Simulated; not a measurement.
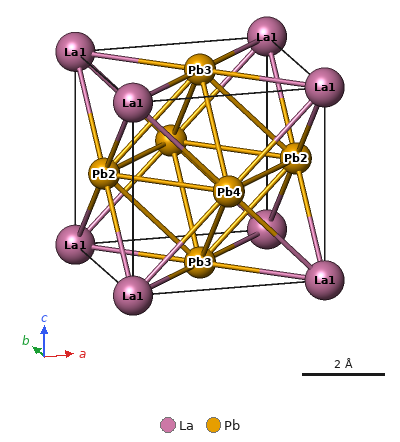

**Figure 1.** The input geometry (ball-and-stick view of the cell of the calculation, seen slightly off an axis; atoms are numbered from 1 in the order of the input). An atom can appear more than once, as a periodic image. Near neighbours in the periodic cell (some may lie outside the picture): La has 12 Pb at 3.47 Å; Pb has 4 La at 3.47 Å and 8 Pb at 3.47 Å.

## LaPb₃: single-point calculation

The run: single-point calculation of LaPb₃ (Pm-3m, 4 atoms in the cell). Method and program: DFT PBEsol, scalar-relativistic, plane waves, PAW, no spin polarisation.

The structure was built on a prototype by a generator; it need not be a known phase. Figures and captions count atoms from 1; the log counts them from 0 in places.

## The input
```yaml
crystal:
  lattice:
    - [4.9059984847, 0.0, 0.0]
    - [0.0, 4.9059984847, 0.0]
    - [0.0, 0.0, 4.9059984847]
  atoms:
    - { symbol: La, position: [0.0, 0.0, 0.0] }
    - { symbol: Pb, position: [0.0, 0.5, 0.5] }
    - { symbol: Pb, position: [0.5, 0.5, 0.0] }
    - { symbol: Pb, position: [0.5, 0.0, 0.5] }
basis:
  ecutwfc: 420
kpoints:
  mp_grid: { grid: [4, 4, 4] }
hamiltonian:
  xc: pbesol
scf:
  occupations: { method: gaussian, width: 0.1 }
output:
  forces: true
  stress: true
  eigenvalues: true
```

Command:
```bash
dft run input.yaml --threads 4 --pin off --max-ram 10240MiB --backend cpu --events-out ev --progress --plain --runs-dir out
```

## Output
```
Engine: dft, aarch64-unknown-linux-gnu
Pseudopotentials: kind: paw
Pseudopotential: La, paw, valence charge 11, recommended cutoff 420 eV (normal), La.paw
Pseudopotential: Pb, paw, valence charge 14, recommended cutoff 420 eV (normal), Pb.paw
Functional definition: PBEsol
  exchange = pbesol_x
  correlation = pbesol_c
Crystal: 4 atoms, lattice volume = 118.082 Å³
Basis set: ecut = 420 eV, 2325 PW (Γ), exchange–correlation on 72×72×72 points (8 copies of the dense FFT grid, shifted against one another)
Bands: 32, of which v1, the nominal top of the filled ones, is band 27 counted from 1 (26 counted from 0)
Symmetry: 48 space group operations
Space group: Pm-3m (ITA 221), of the structure as read, at distance tolerance 4.9e-5 Å
k-points: 10 of 64
Non-local potential: La, projectors of the file, l = 0: 3, l = 1: 2, l = 2: 2, l = 3: 3
Non-local potential: Pb, projectors of the file, l = 0: 2, l = 1: 2, l = 2: 2, l = 3: 2
PAW form: soft (Blöchl's): semilocal exchange-correlation on the pseudo side does not see the compensation charge
PAW frozen core: La, regenerated for the run's functional, and the local potential with it (the file was generated under x = pbe(κ = 0.804, μ = 0.2195149727645171), c = pbe(β = 0.06672455060314922))
PAW frozen core: Pb, regenerated for the run's functional, and the local potential with it (the file was generated under x = pbe(κ = 0.804, μ = 0.2195149727645171), c = pbe(β = 0.06672455060314922))
PAW one-centre angular grid: La, 590 points (default); XC on 64 Gauss nodes
PAW one-centre angular grid: Pb, 590 points (default); XC on 64 Gauss nodes
Initial density: superposition of atomic densities (neutral atoms: chi_scale 0, normalization atom), corrected by the library's trained network
Initial wavefunctions: pseudopotential atomic-orbital guess
Functional: x = pbesol(κ = 0.804, μ = 0.12345679012345678), c = pbesol(β = 0.046)
SCF iter   1: F=—  HF=-41427.924741 eV  |F-HF|=—  |Δ(HF+E_count)|=         —  Δρ=3.78e-3  dr2=4.33e-2  ethr=1.77e-3  ⟨swp⟩=5.7  Hψ=1272  notcnv=0
preconditioner: auto → Resta (q_TF=auto, 2.387 Å⁻¹)  ε∞=3.8  [insulator: Δε(μ)=0.229 eV  Ē_g=14.587 eV  σ=0.100 eV  W_gap=0.62  n_scr=26 (ndim 8)  ℏωp=24.4 eV  f_vac=0.000  D(μ)=4.53/eV (n_scr^D=32)  ε∞_Penn≈3.8]
SCF iter   2: F=—  HF=-41427.918088 eV  |F-HF|=—  |Δ(HF+E_count)|=   6.65e-3  Δρ=1.62e-3  dr2=3.12e-3  ethr=8.18e-5  ⟨swp⟩=2.4  Hψ=546  notcnv=0  defer=4
SCF iter   3: F=—  HF=-41427.917425 eV  |F-HF|=—  |Δ(HF+E_count)|=   6.63e-4  Δρ=5.32e-4  dr2=4.21e-4  ethr=5.88e-6  ⟨swp⟩=2.7  Hψ=624  notcnv=0  defer=4
SCF iter   4: F=—  HF=-41427.917329 eV  |F-HF|=—  |Δ(HF+E_count)|=   9.61e-5  Δρ=1.13e-4  dr2=1.50e-5  ethr=7.95e-7  ⟨swp⟩=2.1  Hψ=408  notcnv=0  defer=4
SCF iter   5: F=—  HF=-41427.917335 eV  |F-HF|=—  |Δ(HF+E_count)|=   5.91e-6  Δρ=2.21e-5  dr2=6.30e-7  ethr=2.83e-8  ⟨swp⟩=2.0  Hψ=482  notcnv=0  defer=4
SCF iter   6: F=-41427.917335 eV  HF=-41427.917335 eV  |F-HF|=1.12e-8  |Δ(HF+E_count)|=   6.87e-8  Δρ=3.68e-6  dr2=2.03e-8  ethr=1.89e-10  ⟨swp⟩=9.8  Hψ=1652  notcnv=0
SCF 1 converged in 6 iterations: F = -41427.917335 eV  dr2 = 2.03e-8
  greatest PAW one-centre occupation: 0.978 electrons in one spin orbital (limit 2), on the Pb atom at site 2 (counted from 0), in its partial waves of l = 2
SCF converged after 6 iterations
Free energy (F): -41427.917335 eV
Harris-Foulkes:  -41427.917335 eV  (|F-HF|=1.12e-8)
Internal energy: -41427.893690 eV  (E = F + TS)
E sigma→0 (E₀):  -41427.905512 eV
Entropy (-TS):   -0.023645 eV (-5.911 meV/atom)
Fermi energy:    12.071111 eV
--- Per-component energies (eV) ---
  E_band       = -101.075047
  E_kinetic    = 1064.270683
  E_local      = -3310.766397  (includes V_loc(G=0)·N_el)
  E_nonlocal   = 1153.143308
  E_hartree    = 1309.457200
  E_xc         = -795.504058
  E_vxc        = -546.114280  (∫ρ·V_xc dr)
  E_paw        = -36101.399243  (= ΣΔE_a)
  E_vpaw       = -1080.521403  (= ΣTr[D̂ρ^β])
  E_aug_tail   = 0.000140  (compensation charges beyond the density's cutoff)
  E_ewald      = -4747.451181
  E_core_change = 0.355859  (= ΣΔE_core)
  E_smearing   = -0.023645  (= −TS)
  E_closure    = 0.000000  (closes the sum)
  Σ components = -41427.917335   (vs F -41427.917335, Δ=0.00e0)
--- Forces (eV/Å), atoms counted from 1 ---
  atom   1  La    -0.00000000     0.00000000     0.00000000
  atom   2  Pb     0.00000000     0.00000000     0.00000000
  atom   3  Pb     0.00000000     0.00000000     0.00000000
  atom   4  Pb     0.00000000    -0.00000000    -0.00000000
  max |Σ_I F_I| component: 1.32e-28 eV/Å
--- Stress (GPa, compression-positive) ---
       -0.278453       0.000000       0.000000
       -0.000000      -0.278453       0.000000
        0.000000       0.000000      -0.278453
  P = ⅓ Tr σ = -0.2785 GPa (-2.785 kbar)
--- Band table (eV; the first three rows and the last of 10) ---
  k-point 0: bands = ["-20.9886", "-5.0043", "-5.0043", "-5.0043", "-4.9897", "-4.8393", "-4.8393", "-4.7535", "-4.7535", "-4.7535", "-4.7321", "-4.7321", "-4.7321", "-4.6976", "-4.6976", "-4.5583", "-4.5483", "-4.5483", "-4.5483", "0.8554", "5.1357", "5.1357", "9.6106", "9.6106", "9.6106", "12.7705", "12.7705", "12.7705", "13.5178", "13.5178", "13.6821", "13.6821"]
  k-point 1: bands = ["-20.9869", "-5.0853", "-5.0537", "-5.0537", "-4.9942", "-4.8810", "-4.8810", "-4.8710", "-4.8011", "-4.7637", "-4.7552", "-4.6970", "-4.6201", "-4.6201", "-4.5998", "-4.5899", "-4.5482", "-4.4719", "-4.4719", "1.3099", "4.2133", "5.2660", "9.6321", "9.6321", "10.3875", "11.1313", "12.1718", "12.1718", "13.6219", "13.6701", "13.7152", "13.7471"]
  k-point 2: bands = ["-20.9852", "-5.1898", "-5.1338", "-5.1338", "-4.9830", "-4.8233", "-4.7868", "-4.7765", "-4.7765", "-4.7749", "-4.7491", "-4.7491", "-4.7408", "-4.6999", "-4.6401", "-4.5614", "-4.5482", "-4.3556", "-4.3556", "2.2419", "2.9200", "5.4169", "9.5900", "9.5900", "10.2453", "11.7496", "12.0854", "12.0854", "12.8090", "13.6672", "13.7358", "13.7567"]
  k-point 9: bands = ["-20.9811", "-4.9090", "-4.9090", "-4.9090", "-4.8824", "-4.8594", "-4.8594", "-4.8594", "-4.7996", "-4.7996", "-4.7996", "-4.7349", "-4.7349", "-4.7349", "-4.7135", "-4.7135", "-4.5678", "-4.5678", "-4.5678", "3.6224", "3.6224", "3.6224", "7.6098", "9.4086", "9.4086", "9.4086", "13.5653", "13.5653", "13.5653", "13.6751", "13.6751", "13.6751"]
```

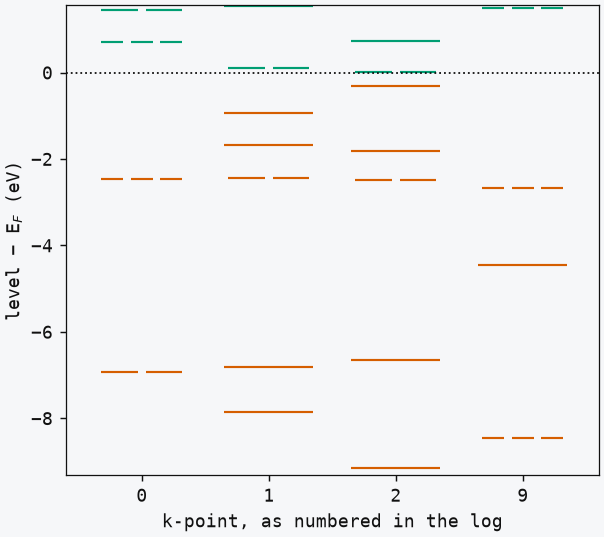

**Figure 2.** Kohn–Sham levels near the Fermi level (dotted) at the few k-points that the log prints; levels within 0.02 eV of each other stand side by side. The system is metallic on the full mesh.

## Results in brief

| quantity | value |
| --- | --- |
| outcome | converged |
| space group (tolerance 0.01 Å) | Pm-3m (221) |
| electrons treated | 53 |
| free energy | −41427.9173 eV |
| Fermi energy | 12.071 eV |
| gap on the k-point mesh | none (metallic) |
| pressure | −0.28 GPa |
| largest force (length of the vector) | under 0.001 eV/Å |
| hardware | 4 threads of Arm Neoverse V1, 24 GiB of memory available, shared host |
| wall time | 0.94 s (CPU time 3 s) |
| peak memory | 0.44 GiB |

Spin–orbit coupling is left out, which matters for Pb.
